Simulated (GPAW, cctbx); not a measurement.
# How the k-point mesh changes the density of ZnGeP₂

ZnGeP₂ in the tetragonal space group I4̄2d, with a = 5.510 Å and c = 10.853 Å. Three structure factors of the conventional cell, by PBE in GPAW, with meshes from 2 × 2 × 2 to 4 × 4 × 4 at a cutoff of 450 eV. The cell and the atoms were relaxed with PBE first.

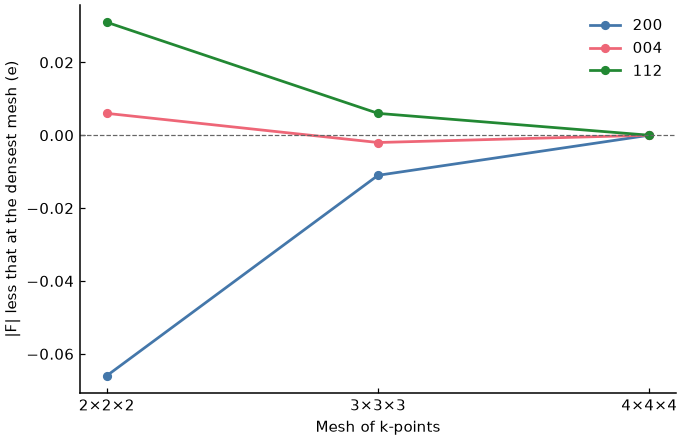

At 2 × 2 × 2 the worst of the three is off by 0.066 e from the last run. From 3 × 3 × 3 on, all three stay within 0.02 e of it. Bonding changes these structure factors by 0.99, 0.92 and 0.64 e.

Values given without a source come from calculations.

Run times and hardware (ZnGeP2), on shared hosts:

| program | run | level | atoms | k-mesh | cutoff | hardware | runs | wall time |
| --- | --- | --- | --- | --- | --- | --- | --- | --- |
| GPAW | SCF and density | PBE | 8 | 4×4×4 | 450 eV | 4 MPI ranks of AMD EPYC 7B13 (Zen 3) | 1 | 22 s |
| cctbx | structure factors | – | – | – | – | 1 thread of AMD EPYC 7B13 (Zen 3) | 3 | 0.36 to 0.42 s each |
| GPAW | SCF and density | PBE | 8 | 2×2×2 | 450 eV | 4 MPI ranks of AMD EPYC 7B13 (Zen 3) | 1 | 16 s |
| GPAW | SCF and density | PBE | 8 | 3×3×3 | 450 eV | 4 MPI ranks of AMD EPYC 7B13 (Zen 3) | 1 | 15 s |

Each time is that of one step. Some steps read the files of earlier runs, which need not all be listed here.
